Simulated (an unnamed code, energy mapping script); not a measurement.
# CrBr2 in a distorted CdI2 structure: J from the energies of magnetic orders, part 2 of 3

Wanted: the magnetic order of CrBr2 in a distorted CdI2 structure, its couplings and an estimate of its ordering temperature, by PBE+U (4.55 eV).

PBE with U = 4.55 eV on Cr d, ortho-atomic projectors; plane waves, U on orthogonalised atomic orbitals unless named otherwise, collinear spin, no spin–orbit coupling.

So far. Step 4 (Run 1 (parallel; cell A, 6 atoms)): The run ends ferromagnetic.

### 5. Order 2: compensated +−, cell A of 6 atoms

This order reverses 4 of the 4 neighbours at 3.81 Å, 0 of the 2 neighbours at 3.98 Å and 0 of the 2 neighbours at 6.16 Å, counted for an average magnetic atom.

input.yaml reads:

```yaml
crystal:
  lattice:
    - [1.991282667, -3.448942757, 0.0]
    - [0.088252738, 0.050953628, 6.15533772]
    - [-5.623909053, -3.247021887, -0.10697314]
  atoms:
    - { symbol: Cr, position: [0.5, 0.0, 0.5], spin: 3.0 }
    - { symbol: Cr, position: [0.0, 0.0, 0.0], spin: -3.0 }
    - { symbol: Br, position: [0.0, 0.245491848, 0.324337329] }
    - { symbol: Br, position: [0.5, 0.245491848, 0.824337329] }
    - { symbol: Br, position: [0.5, 0.754508152, 0.175662671] }
    - { symbol: Br, position: [0.0, 0.754508152, 0.675662671] }
magnetization:
  spin_polarized: true
kpoints:
  mp_grid: { grid: [7, 4, 4] }
hamiltonian:
  xc: pbe
  hubbard:
    sites:
      - { species: Cr, l: d, u_eff: 4.55 }
      - { site: 0, l: d, u_eff: 4.55, starting_ns: [{ spin: up, occupation_matrix: cr1_major }, { spin: down, occupation_matrix: cr1_minor }] }
      - { site: 1, l: d, u_eff: 4.55, starting_ns: [{ spin: up, occupation_matrix: cr1_minor }, { spin: down, occupation_matrix: cr1_major }] }
    projectors: ortho-atomic
    occupation_matrices:
      cr1_major:
        matrix:
          - [0.994, -0.01, -0.006, -0.004, -0.007]
          - [-0.01, 0.651, -0.197, -0.138, -0.24]
          - [-0.006, -0.197, 0.879, -0.081, -0.138]
          - [-0.004, -0.138, -0.081, 0.939, -0.096]
          - [-0.007, -0.24, -0.138, -0.096, 0.828]
      cr1_minor:
        matrix:
          - [0.026, 0.005, 0.003, -0.001, -0.002]
          - [0.005, 0.092, 0.018, 0.014, 0.049]
          - [0.003, 0.018, 0.071, 0.033, 0.014]
          - [-0.001, 0.014, 0.033, 0.054, 0.006]
          - [-0.002, 0.049, 0.014, 0.006, 0.061]
scf:
  occupations: { method: fermi_dirac, width: 0.03 }
output:
  eigenvalues: true
  write_density: true
  write_potential: true
  elf: true
  volumetric_format: npy
```

Run with:

```sh
dft run input.yaml --threads 4 --pin off --max-ram 8192MiB --backend cpu --events-out ev --progress --plain --runs-dir out
```

Numbers of over 12 decimals in the logs are rounded to 6 here.

Log:

```text
[...]
Crystal: 6 atoms, lattice volume = 159.148 Å³
Basis set: ecut = 420 eV, 3131 PW (Γ)
Bands: 38, of which v1, the nominal top of the filled ones, is band 28 counted from 1 (27 counted from 0)
Symmetry: 2 space group operations
k-points: 58 of 112
[...]
Starting moments: Σ|m| = 6 μB on 2 of 6 sites
[...]
the translation (0.5, 0, 0.5) carries every atom to within crystal.symmetry.tolerance of an atom of its element with the starting moment reversed, but both spin channels are solved: the dense FFT box has an odd point count along it
SCF iter   1: F=—  HF=-17889.976869 eV  |F-HF|=—  |Δ(HF+E_count)|=         —  Δρ=4.88e-2 (↑4.88e-2 ↓4.88e-2)  dr2=1.26e1  dr2_m=1.95e0  M=-0.000 μB ∫|m|=8.576 μB  β_m=1.00  ethr=3.10e-3  ⟨swp⟩=6.8  Hψ=19167  notcnv=0  defer=32
[...]
SCF iter  14: F=-17889.105418 eV  HF=-17889.105418 eV  |F-HF|=8.16e-9  |Δ(HF+E_count)|=   3.01e-8  Δρ=1.75e-6 (↑1.75e-6 ↓1.69e-6)  dr2=1.68e-8  dr2_m=1.62e-9  M=-0.000 μB ∫|m|=8.453 μB  ethr=1.06e-11  ⟨swp⟩=1.6  Hψ=13026  notcnv=0
SCF 1 converged in 14 iterations: F = -17889.105418 eV  dr2 = 1.68e-8
[...]
SCF converged after 14 iterations
[...]
Magnetization: -0.0000 μB (28.0000 up, 28.0000 down)
Absolute magnetization: 8.4454 μB (∫|ρ↑−ρ↓|, with the PAW one-centre terms)
[...]
Per-site moments (μB) at R_I (Å): [(3.599790, 1.052577), (-3.599790, 1.052577), (0.020020, 1.052577), (-0.020025, 1.052577), (-0.020025, 1.052577), (0.020020, 1.052577)]
Free energy (F): -17889.105418 eV
[...]
Internal energy: -17889.105418 eV  (E = F + TS)
E sigma→0 (E₀):  -17889.105418 eV
Fermi energy:    5.510486 eV
[...]
--- Specified on-site occupations, and those of the state reported ---
  electrons in the specified blocks: 9.1900 specified, 9.1973 found
[...]
--- Band table (eV; the first three rows and the last of 116) ---
  k-point 0 ↑: bands = [... 24 lower, 3.5641, 3.6944, 3.8957, 4.6924, 6.6219, 8.3673, 9.1744, 9.5275, ... 6 higher]
  k-point 1 ↑: bands = [... 24 lower, 3.3643, 3.5688, 3.8259, 4.7456, 6.5253, 8.7551, 9.3272, 9.6587, ... 6 higher]
  k-point 2 ↑: bands = [... 24 lower, 3.3876, 3.5067, 3.5776, 4.7942, 6.4648, 8.7809, 9.6411, 9.8131, ... 6 higher]
  k-point 57 ↓: bands = [... 24 lower, 2.8798, 3.1328, 3.2520, 4.5239, 6.5911, 9.0915, 9.4390, 9.6346, ... 6 higher]
Occupation matrices written to <dir>
```

It took 34 s on 4 threads of Arm Neoverse V1, shared host; peak memory 0.91 GiB.

Spin moment in the sphere by atom:

```csv
atom,spin moment in the sphere (μB)
Cr1,3.60
Cr2,-3.60
Br3,0.02
Br4,-0.02
Br5,-0.02
Br6,0.02
```

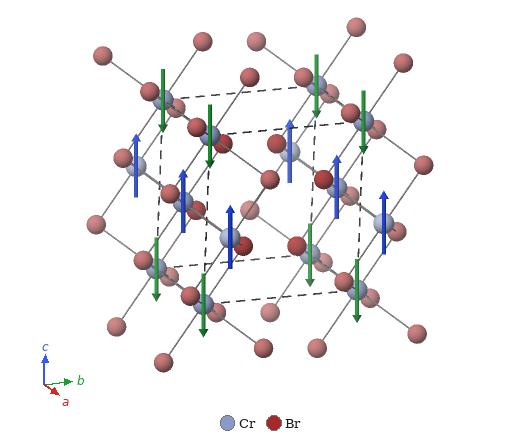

Spin moment in the sphere as arrows, the longest 3.60 μB. Up and down stand for the sign. Arrows give size and sign along the axis of quantisation, drawn up and down the page. The two directions have two colours. Some periodic images of atoms are drawn too.

The run ends antiferromagnetic, 6.20 meV a magnetic atom below the parallel order of its cell.

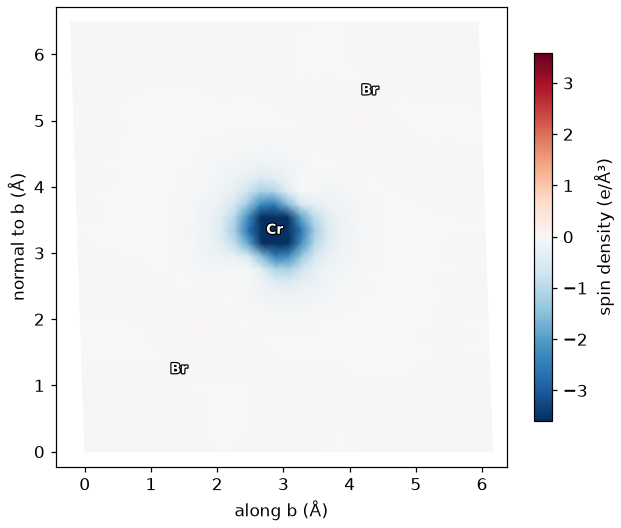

Spin density in the bc plane at fractional x = 0.000, with atoms of Cr and Br within 0.2 Å of it. The map starts off the cell's origin, so that atoms lie inside it.

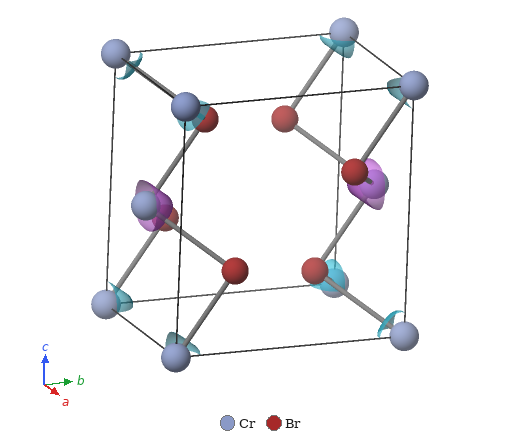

Surfaces of spin density = ±1 e/Å³, which hold about 50 % of the integral of its size. The two colours are the two signs.

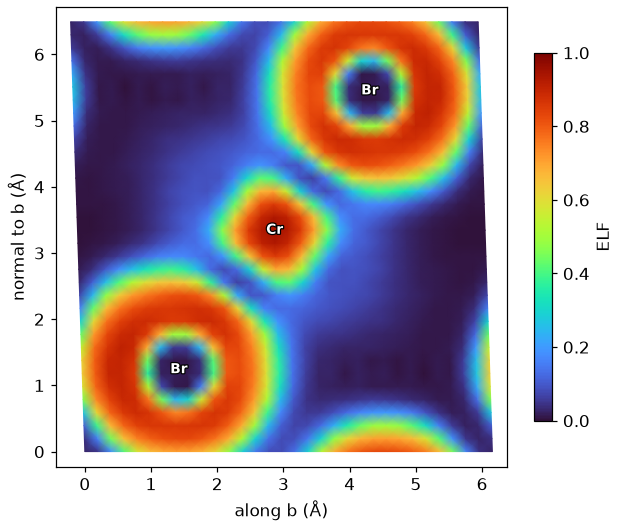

ELF in the bc plane at fractional x = 0.000, with atoms of Cr and Br within 0.2 Å of it. It is the smooth field of the valence electrons, not physical close to the nuclei. The map starts off the cell's origin, so that atoms lie inside it.

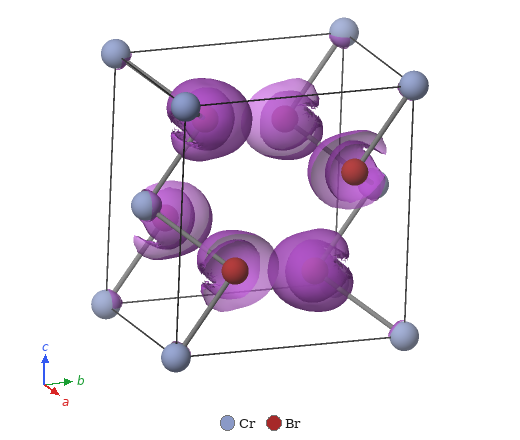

Surface of ELF = 0.85.

### 6. Order 3: parallel, cell B of 6 atoms

The parallel order again, as the reference for this cell.

This run holds the same structure in another cell (a 3.983 → 3.809 Å, c 6.495 → 6.799 Å, α 91.9 → 90.9°, β 90.0 → 93.0°, γ 90.0 → 91.6°).

input.yaml reads:

```yaml
crystal:
  lattice:
    - [3.80759586, -0.100960435, 0.05348657]
    - [-0.088252738, -0.050953628, -6.15533772]
    - [-0.174969474, 6.796925079, 0.05348657]
  atoms:
    - { symbol: Cr, position: [0.0, 0.0, 0.0], spin: 3.0 }
    - { symbol: Cr, position: [0.5, 0.0, 0.5], spin: 3.0 }
    - { symbol: Br, position: [0.013494006, 0.754508152, 0.337831336] }
    - { symbol: Br, position: [0.513494006, 0.754508152, 0.837831336] }
    - { symbol: Br, position: [0.486505994, 0.245491848, 0.162168664] }
    - { symbol: Br, position: [0.986505994, 0.245491848, 0.662168664] }
magnetization:
  spin_polarized: true
kpoints:
  mp_grid: { grid: [7, 4, 4] }
hamiltonian:
  xc: pbe
  hubbard:
    sites:
      - { species: Cr, l: d, u_eff: 4.55 }
      - { site: 0, l: d, u_eff: 4.55, starting_ns: [{ spin: up, occupation_matrix: cr1_major }, { spin: down, occupation_matrix: cr1_minor }] }
      - { site: 1, l: d, u_eff: 4.55, starting_ns: [{ spin: up, occupation_matrix: cr1_major }, { spin: down, occupation_matrix: cr1_minor }] }
    projectors: ortho-atomic
    occupation_matrices:
      cr1_major:
        matrix:
          - [0.994, -0.01, -0.006, -0.004, -0.007]
          - [-0.01, 0.651, -0.197, -0.138, -0.24]
          - [-0.006, -0.197, 0.879, -0.081, -0.138]
          - [-0.004, -0.138, -0.081, 0.939, -0.096]
          - [-0.007, -0.24, -0.138, -0.096, 0.828]
      cr1_minor:
        matrix:
          - [0.026, 0.005, 0.003, -0.001, -0.002]
          - [0.005, 0.092, 0.018, 0.014, 0.049]
          - [0.003, 0.018, 0.071, 0.033, 0.014]
          - [-0.001, 0.014, 0.033, 0.054, 0.006]
          - [-0.002, 0.049, 0.014, 0.006, 0.061]
scf:
  occupations: { method: fermi_dirac, width: 0.03 }
output:
  eigenvalues: true
```

Log:

```text
[...]
Crystal: 6 atoms, lattice volume = 159.148 Å³
Basis set: ecut = 420 eV, 3135 PW (Γ)
Bands: 38, of which v1, the nominal top of the filled ones, is band 28 counted from 1 (27 counted from 0)
Symmetry: 4 space group operations
[...]
k-points: 58 of 112
[...]
Starting moments: Σ|m| = 6 μB on 2 of 6 sites
[...]
k-point 0 ↑: bands = [... 24 lower, 2.6646, 2.8520, 2.8826, 3.5793, 3.7020, 3.9095, 4.7454, 4.8926, ... 6 higher]
  k-point 1 ↑: bands = [... 24 lower, 2.6722, 2.7993, 3.0967, 3.3792, 3.5715, 3.7897, 4.7380, 4.7391, ... 6 higher]
  k-point 2 ↑: bands = [... 24 lower, 3.1089, 3.1089, 3.1959, 3.1959, 3.4173, 3.4173, 4.6955, 4.6955, ... 6 higher]
  k-point 57 ↓: bands = [... 24 lower, 9.0996, 9.1630, 9.2553, 9.5783, 9.9692, 10.0629, 10.1026, 10.3282, ... 6 higher]
Occupation matrices written to <dir>
[key lines of the parts left out:]
SCF converged after 14 iterations
Magnetization: 8.0000 μB (32.0000 up, 24.0000 down)
Free energy (F): -17889.093023 eV
Fermi energy:    5.605462 eV
```

Elapsed: 29 s, on 4 threads; peak memory 0.87 GiB; 1.7 min of CPU time.

The run ends ferromagnetic. For each magnetic atom its energy differs from the parallel run of the first cell by 0.00 meV, an error that one common reference would have brought in.

### 7. Compensated +− start in cell B (6 atoms)

This order reverses 2 of the 4 neighbours at 3.81 Å, 2 of the 2 neighbours at 3.98 Å and 0 of the 2 neighbours at 6.16 Å, counted for an average magnetic atom.

Edit input.yaml of step 6 so:

```diff
@@ -7,3 +7,3 @@
     - { symbol: Cr, position: [0.0, 0.0, 0.0], spin: 3.0 }
-    - { symbol: Cr, position: [0.5, 0.0, 0.5], spin: 3.0 }
+    - { symbol: Cr, position: [0.5, 0.0, 0.5], spin: -3.0 }
     - { symbol: Br, position: [0.013494006, 0.754508152, 0.337831336] }
@@ -22,3 +22,3 @@
       - { site: 0, l: d, u_eff: 4.55, starting_ns: [{ spin: up, occupation_matrix: cr1_major }, { spin: down, occupation_matrix: cr1_minor }] }
-      - { site: 1, l: d, u_eff: 4.55, starting_ns: [{ spin: up, occupation_matrix: cr1_major }, { spin: down, occupation_matrix: cr1_minor }] }
+      - { site: 1, l: d, u_eff: 4.55, starting_ns: [{ spin: up, occupation_matrix: cr1_minor }, { spin: down, occupation_matrix: cr1_major }] }
     projectors: ortho-atomic
```

Log:

```text
[...]
Crystal: 6 atoms, lattice volume = 159.148 Å³
Basis set: ecut = 420 eV, 3135 PW (Γ)
Bands: 38, of which v1, the nominal top of the filled ones, is band 28 counted from 1 (27 counted from 0)
Symmetry: 2 space group operations
[...]
k-points: 58 of 112
[...]
Starting moments: Σ|m| = 6 μB on 2 of 6 sites
[...]
k-point 0 ↑: bands = [... 24 lower, 3.5659, 3.6977, 3.8984, 4.7337, 6.6197, 8.4780, 9.0995, 9.1717, ... 6 higher]
  k-point 1 ↑: bands = [... 24 lower, 3.3020, 3.5289, 3.7931, 4.7010, 6.6350, 8.9726, 9.1333, 9.2356, ... 6 higher]
  k-point 2 ↑: bands = [... 24 lower, 3.2579, 3.4239, 3.5527, 4.6920, 6.6441, 9.0852, 9.1409, 9.7878, ... 6 higher]
  k-point 57 ↓: bands = [... 24 lower, 2.7914, 3.1265, 3.4613, 4.4142, 6.6354, 9.1418, 9.4232, 9.8629, ... 6 higher]
Occupation matrices written to <dir>
[key lines of the parts left out:]
SCF converged after 13 iterations
Magnetization: 0.0000 μB (28.0000 up, 28.0000 down)
Free energy (F): -17889.083828 eV
Fermi energy:    5.545646 eV
```

It took 22 s on 4 threads; peak memory 0.88 GiB.

The run ends antiferromagnetic, 4.60 meV a magnetic atom above the parallel order of its cell.

### 8. Order 5: parallel, cell C of 6 atoms

A new cell needs its own zero of energy.

This run holds the same structure in another cell (a 3.809 → 3.983 Å, b 6.156 → 6.495 Å, c 6.799 → 7.148 Å, α 90.9 → 115.2°, β 93.0 → 106.2°, γ 91.6 → 90.0°).

input.yaml reads:

```yaml
crystal:
  lattice:
    - [1.991282667, -3.448942757, 0.0]
    - [5.623909053, 3.247021887, 0.10697314]
    - [-3.719343122, 0.151914063, 6.10185115]
  atoms:
    - { symbol: Cr, position: [0.0, 0.0, 0.0], spin: 3.0 }
    - { symbol: Cr, position: [0.5, 0.5, 0.0], spin: 3.0 }
    - { symbol: Br, position: [0.622745924, 0.298408595, 0.245491848] }
    - { symbol: Br, position: [0.122745924, 0.798408595, 0.245491848] }
    - { symbol: Br, position: [0.377254076, 0.701591405, 0.754508152] }
    - { symbol: Br, position: [0.877254076, 0.201591405, 0.754508152] }
magnetization:
  spin_polarized: true
kpoints:
  mp_grid: { grid: [7, 5, 7] }
hamiltonian:
  xc: pbe
  hubbard:
    sites:
      - { species: Cr, l: d, u_eff: 4.55 }
      - { site: 0, l: d, u_eff: 4.55, starting_ns: [{ spin: up, occupation_matrix: cr1_major }, { spin: down, occupation_matrix: cr1_minor }] }
      - { site: 1, l: d, u_eff: 4.55, starting_ns: [{ spin: up, occupation_matrix: cr1_major }, { spin: down, occupation_matrix: cr1_minor }] }
    projectors: ortho-atomic
    occupation_matrices:
      cr1_major:
        matrix:
          - [0.994, -0.01, -0.006, -0.004, -0.007]
          - [-0.01, 0.651, -0.197, -0.138, -0.24]
          - [-0.006, -0.197, 0.879, -0.081, -0.138]
          - [-0.004, -0.138, -0.081, 0.939, -0.096]
          - [-0.007, -0.24, -0.138, -0.096, 0.828]
      cr1_minor:
        matrix:
          - [0.026, 0.005, 0.003, -0.001, -0.002]
          - [0.005, 0.092, 0.018, 0.014, 0.049]
          - [0.003, 0.018, 0.071, 0.033, 0.014]
          - [-0.001, 0.014, 0.033, 0.054, 0.006]
          - [-0.002, 0.049, 0.014, 0.006, 0.061]
scf:
  occupations: { method: fermi_dirac, width: 0.03 }
output:
  eigenvalues: true
```

Log:

```text
[...]
Crystal: 6 atoms, lattice volume = 159.148 Å³
Basis set: ecut = 420 eV, 3123 PW (Γ)
Bands: 38, of which v1, the nominal top of the filled ones, is band 28 counted from 1 (27 counted from 0)
Symmetry: 4 space group operations
k-points: 123 of 245
[...]
Starting moments: Σ|m| = 6 μB on 2 of 6 sites
[...]
k-point 0 ↑: bands = [... 24 lower, 2.7304, 2.8332, 2.8826, 3.5793, 3.7020, 3.9095, 4.6769, 4.8925, ... 6 higher]
  k-point 1 ↑: bands = [... 24 lower, 2.5208, 2.8707, 2.9740, 3.5257, 3.6756, 3.7299, 4.7284, 4.9221, ... 6 higher]
  k-point 2 ↑: bands = [... 24 lower, 2.3542, 2.7991, 3.0662, 3.2180, 3.5680, 3.6200, 4.8409, 4.9849, ... 6 higher]
  k-point 122 ↓: bands = [... 24 lower, 8.9939, 9.1156, 9.2355, 9.3763, 9.9447, 9.9976, 10.4177, 10.5182, ... 6 higher]
Occupation matrices written to <dir>
[key lines of the parts left out:]
SCF converged after 14 iterations
Magnetization: 8.0000 μB (32.0000 up, 24.0000 down)
Free energy (F): -17889.092920 eV
Fermi energy:    5.599411 eV
```

It took 56 s on 4 threads; peak memory 1.4 GiB; 3.5 min of CPU time.

The run ends ferromagnetic. For each magnetic atom its energy differs from the parallel run of the first cell by 0.05 meV, an error that one common reference would have brought in.

### 9. Compensated +− start in cell C (6 atoms)

This order reverses 4 of the 4 neighbours at 3.81 Å, 0 of the 2 neighbours at 3.98 Å and 2 of the 2 neighbours at 6.16 Å, counted for an average magnetic atom.

Edit input.yaml of step 8 so:

```diff
@@ -7,3 +7,3 @@
     - { symbol: Cr, position: [0.0, 0.0, 0.0], spin: 3.0 }
-    - { symbol: Cr, position: [0.5, 0.5, 0.0], spin: 3.0 }
+    - { symbol: Cr, position: [0.5, 0.5, 0.0], spin: -3.0 }
     - { symbol: Br, position: [0.622745924, 0.298408595, 0.245491848] }
@@ -22,3 +22,3 @@
       - { site: 0, l: d, u_eff: 4.55, starting_ns: [{ spin: up, occupation_matrix: cr1_major }, { spin: down, occupation_matrix: cr1_minor }] }
-      - { site: 1, l: d, u_eff: 4.55, starting_ns: [{ spin: up, occupation_matrix: cr1_major }, { spin: down, occupation_matrix: cr1_minor }] }
+      - { site: 1, l: d, u_eff: 4.55, starting_ns: [{ spin: up, occupation_matrix: cr1_minor }, { spin: down, occupation_matrix: cr1_major }] }
     projectors: ortho-atomic
```

Log:

```text
[...]
Crystal: 6 atoms, lattice volume = 159.148 Å³
Basis set: ecut = 420 eV, 3123 PW (Γ)
Bands: 38, of which v1, the nominal top of the filled ones, is band 28 counted from 1 (27 counted from 0)
Symmetry: 2 space group operations
k-points: 123 of 245
[...]
Starting moments: Σ|m| = 6 μB on 2 of 6 sites
[...]
k-point 0 ↑: bands = [... 24 lower, 3.5636, 3.6939, 3.8951, 4.5809, 6.6339, 8.4427, 9.1617, 9.6929, ... 6 higher]
  k-point 1 ↑: bands = [... 24 lower, 3.5037, 3.6701, 3.7173, 4.6183, 6.6524, 8.6071, 9.1875, 9.6747, ... 6 higher]
  k-point 2 ↑: bands = [... 24 lower, 3.4042, 3.5581, 3.6180, 4.6988, 6.6789, 8.8448, 9.2562, 9.6413, ... 6 higher]
  k-point 122 ↓: bands = [... 24 lower, 2.9282, 3.0843, 3.3058, 4.6431, 6.5130, 9.0556, 9.5164, 9.6398, ... 6 higher]
Occupation matrices written to <dir>
[key lines of the parts left out:]
SCF converged after 14 iterations
Magnetization: -0.0000 μB (28.0000 up, 28.0000 down)
Free energy (F): -17889.107116 eV
Fermi energy:    5.520676 eV
```

Wall time 56 s (4 threads); peak memory 1.4 GiB; 3.6 min of CPU time.

The run ends antiferromagnetic, 7.10 meV a magnetic atom below the parallel order of its cell.

(Continued in part 3 of 3.)

[Logs and program files are shortened in this print: banners, set-up blocks, solver, clock and traceback lines can be left out without a mark of their own.]

[Logs are printed without paths, hosts, clocks, repeated set-up lines and the standing remarks that a program may print on its own settings, such as how far it seeks lower states.]

[Hosts, paths, dates, database ids (printed as entryN), source tags and the programs' standing remarks are cut or masked in the printed files.]

[Where a cell is said to come from a database of computed structures, the database is the Materials Project.]
